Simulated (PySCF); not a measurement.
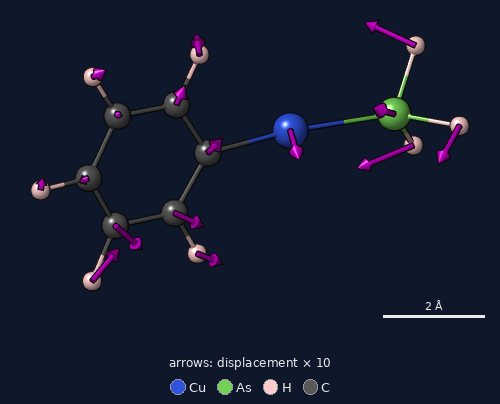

A relaxation of C$_{6}$H$_{8}$AsCu. The starting structure is drawn; purple arrows show the displacements, magnified 10 times. The two geometries are superimposed by the best rigid fit.

Style: ball-and-stick. Shown at a tilt.

The start comes from GFN2-xTB. Its atoms were then displaced at random by about 0.03 Å.

These are results of PySCF, PBE0-D3(BJ)/def2-SVP geometry optimisation, gas phase, not measurements. 

**Which element moves most?**

Hydrogen: up to 0.13 Å, against 0.10 Å for carbon.

**Describe the change and its energy.**

Over 9 geometry steps the energy falls by 15.5 kcal/mol. The atom that moves furthest after the best rigid fit is an H atom (0.13 Å). By element the largest moves are H 0.13 Å, C 0.10 Å, Cu 0.09 Å, As 0.07 Å. Some distances before and after: C–H 1.203 → 1.094 Å, C–C 1.302 → 1.394 Å, C–Cu 1.987 → 1.909 Å, C–C 1.370 → 1.408 Å. Among the angles between lasting bonds that change: H–As–H 90.3° → 96.9°, As–Cu–C 173.4° → 178.7°, C–C–H 124.1° → 119.9°.

Run time: the PBE0-D3(BJ)/def2-SVP geometry optimisation behind this (16 atoms in its input) took 4.3 min on one thread of Arm Neoverse V1, with a peak memory of 0.91 GiB. The host was shared, so the time is rough.
